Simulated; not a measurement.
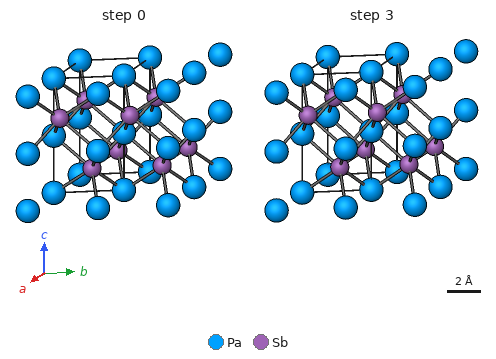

The structure of crystalline PaSb (built on the NiAs type) (coarse preliminary run) before (left) and after (right) a relaxation, at one scale.

A ball-and-stick model of the cell of the calculation, repeated 2 × 2 × 1 with one cell outlined, seen slightly off an axis.

Case: volume 29.095 Å^3/atom.

The calculation used DFT PBEsol, scalar-relativistic, plane waves, PAW.

Input file:
```yaml
crystal:
  lattice:
    - [4.3132015263, 0.0, 0.0]
    - [-2.1566007632, 3.7353420934, 0.0]
    - [0.0, 0.0, 7.2234924688]
  atoms:
    - { symbol: Pa, position: [0.0, 0.0, 0.0], spin: 0.11 }
    - { symbol: Pa, position: [0.0, 0.0, 0.5], spin: 0.11 }
    - { symbol: Sb, position: [0.3333333333, 0.6666666667, 0.25] }
    - { symbol: Sb, position: [0.6666666667, 0.3333333333, 0.75] }
basis:
  ecutwfc: 420
  ecutrho_ratio: 4
kpoints:
  mp_grid: { grid: [4, 4, 4] }
hamiltonian:
  xc: pbesol
scf:
  occupations: { method: gaussian, width: 0.05 }
output:
  forces: true
  stress: true
  eigenvalues: true
  populations: true
magnetization:
  spin_polarized: true
relax:
  f_tol: 0.01
  max_steps: 40
  cell: { stress_tol: 0.1, fix: [volume] }
```

Command:
```bash
dft run input.yaml --threads 4 --pin off --max-ram 8192MiB --backend cpu --events-out ev --progress --plain --runs-dir out
```

Q: Describe what moved and what it gained.

A: After 2 accepted moves (3 points after the start) the energy has fallen by 2.1 meV per atom. All forces vanish by symmetry, so only the cell relaxes. Pressure: 0.00 GPa at the start and −0.48 GPa at the end. The SCF was repeated once at an unchanged geometry on a basis and grid sized afresh for the cell, which shifted the energy by less than 0.05 meV per atom at most. The atoms keep their places relative to the cell (all moves are under 0.005 Å). The drawn cell changes at constant volume: a = b 4.313 → 4.249 Å (−1.5 %), c 7.223 → 7.442 Å (+3.0 %). Bond angles that change, for instance: Pa1–Sb3–Pa2 71.9° → 74.3°. The space group stays P6_3/mmc (No. 194). The program noted that the starting moments weren't kept. Cost: 12 s on 4 threads of Arm Neoverse V1 (shared host), peak memory 0.55 GiB.
